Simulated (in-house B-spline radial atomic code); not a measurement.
```
Z = 86
electrons = 83.0
configuration = [Xe] 4f14 5d10 6s2 6p3
hamiltonian = x2c
method = hf
lmax = 9
wall_radius = 8
rms_radius = 5.6915
spin_polarised = True
box_radius = 8
intervals = 65
```

Run as:
```bash
python run_gw.py task.json out
```

All-electron spherical atom, scalar X2C, Hartree-Fock start, no spin-orbit coupling, Breit or QED terms; computed with a B-spline radial code, inside a hard wall of radius 8 bohr. The quasi-particle equation is solved at full frequency; levels of low quasi-particle weight Z are left out.

The G₀W₀ correction to each level (on Hartree–Fock the correlation self-energy alone) for Rn³⁺:

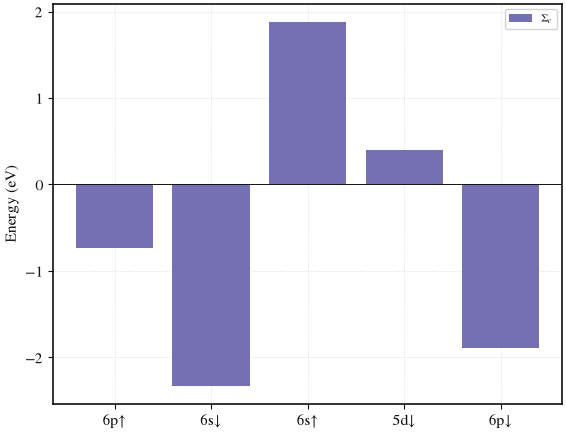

G₀W₀ moves the highest occupied level, 6p↑, from −40.72 to −41.46 eV (renormalisation factor Z = 0.97). The empty level 6p↓ goes from −26.94 to −28.84 eV.

```csv
Level,Mean field (eV),Σc (eV),Z,G₀W₀ (eV)
6p↑,−40.72,−0.74,0.97,−41.46
6s↓,−52.49,−2.33,0.97,−54.81
6s↑,−60.37,1.88,0.86,−58.49
5d↓,−87.53,0.40,0.90,−87.13
6p↓,−26.94,−1.90,0.97,−28.84
```

Limits of the model: relativistic terms absent here (spin-orbit coupling, Breit, QED) can be large for so heavy or highly charged an atom or ion.

Run time: the calculation behind this took 8.5 s of wall time on one thread (processor not recorded).
